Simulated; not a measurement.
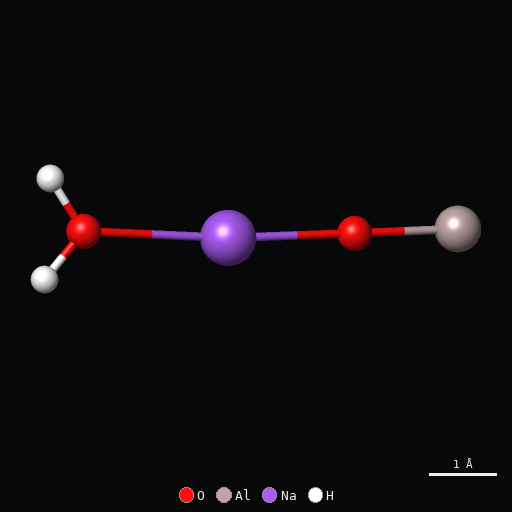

Every bond is drawn as one stick, whatever its order.

The geometry was computed by an optimisation with PBE0-D4/def2-TZVP. No frequency run is at hand to confirm it as a minimum.

Question: What is the molecular formula?

Answer: AlH2NaO2, 6 atoms: 1 aluminium, 2 hydrogen, 1 sodium and 2 oxygen.

Question: How many bonds of each kind are drawn?

Answer: 2 O–H, 2 Na–O, 1 Al–O. Sticks follow a distance rule.

The parts below concern this one geometry. Atoms keep their numbers from picture to picture.

## Electronic properties

No frequency run is at hand to confirm it as a minimum. Method: RKS PBE0-D4/def2-TZVPP.

Question: Estimate the HOMO–LUMO gap.

Answer: 2.98 eV.

Question: Estimate the HOMO energy (Kohn–Sham orbital).

Answer: −4.42 eV.

## Dipole moment

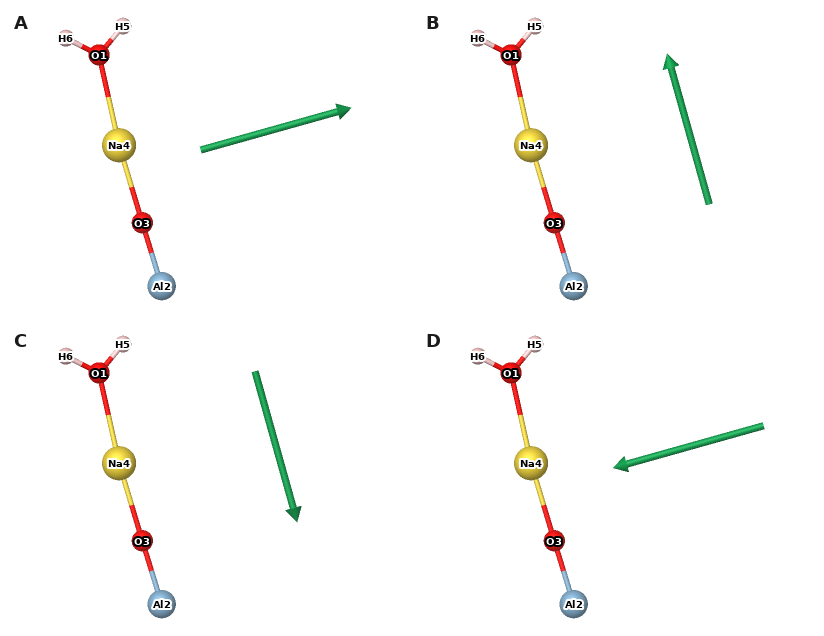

The same molecule four times, each with an arrow. No frequency run is at hand to confirm it as a minimum. Method: RKS PBE0-D4/def2-TZVP.

Question: Which arrow points along the dipole moment, from the negative to the positive end?

Answer: B. The dipole moment is 12.12 D; it points from the side of Al2 to the side of H5, H6 (the outermost atoms at the two ends).

## Charges

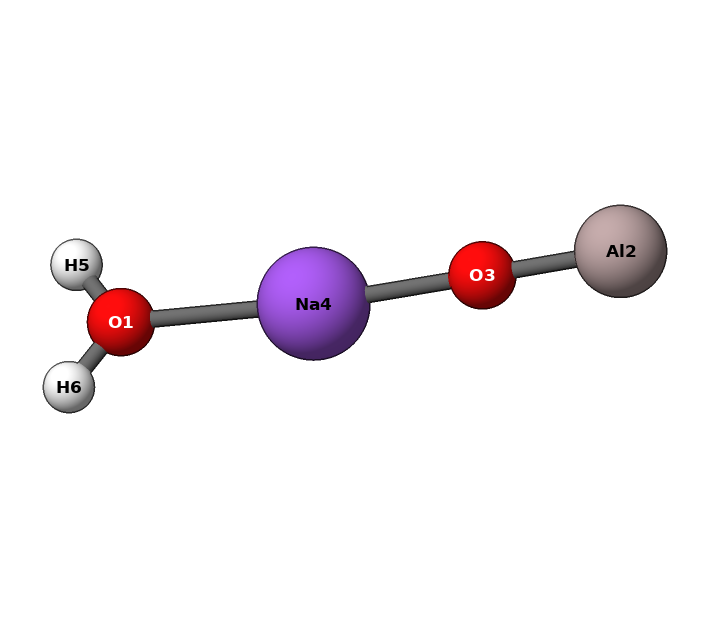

The questions are on Mulliken charges. No frequency run is at hand to confirm it as a minimum. Method: RKS PBE0-D4/def2-TZVP.

Question: Which atom carries the highest charge (most positive or least negative)?

Answer: Na4 (0.67 e).

Question: And the lowest?

Answer: O3 (−0.73 e).

List the Mulliken charges.

```csv
atom,value (e)
O1,−0.69
Al2,0.03
O3,−0.73
Na4,0.67
H5,0.36
H6,0.36
```

Mulliken values depend strongly on the basis set and can even reverse the polarity of a bond.

Wall times with 6 atoms in the input: PBE0-D4/def2-TZVPP, 2.1 s; PBE0-D4/def2-TZVP, 16 s. They ran on 2 threads of Arm Neoverse V1. Launch command: `dft run in.yaml --threads 2 --pin off --events-out ev --progress --plain --max-ram 4352MiB`. The times give a sense of scale, and aren't a controlled comparison. The hosts were shared, and the program was a development build.
